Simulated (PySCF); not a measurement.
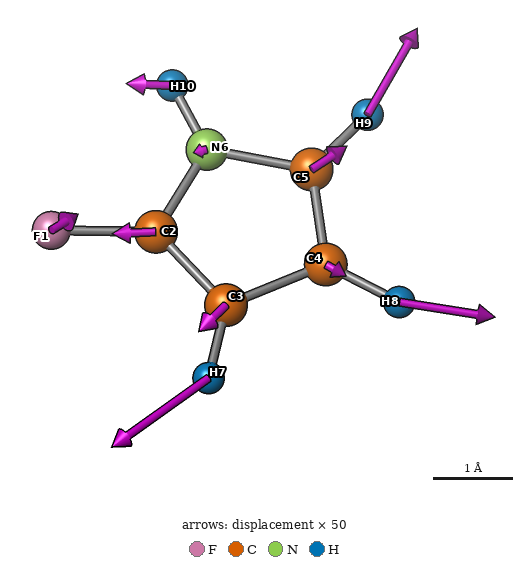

This is a relaxation of C₄H₄FN. The starting structure is drawn; purple arrows show the displacements, magnified 50 times. The two geometries are superimposed by the best rigid fit.

The picture is a ball-and-stick view, seen from a free direction.

The start comes from GFN2-xTB.

Method: PBE0-D3(BJ)/def2-SVP geometry optimisation, gas phase in PySCF. 

What did the optimiser do to the structure, and how much energy did it gain?

The largest move after the best rigid fit is that of H7, 0.033 Å. Largest moves by element: H 0.033 Å, C 0.012 Å, F 0.010 Å, N 0.004 Å. Among the contacts that change: F1–C2 1.340 → 1.321 Å, C3–H7 1.070 → 1.087 Å, C3–C4 1.414 → 1.428 Å, C5–N6 1.365 → 1.376 Å. After 5 geometry steps the energy has fallen by 0.89 kcal/mol. The largest force component goes from 1.3 to 0.015 eV/Å.

Time and hardware: the PBE0-D3(BJ)/def2-SVP geometry optimisation behind this (10 atoms in its input) needed 19 s on one thread (processor not recorded).
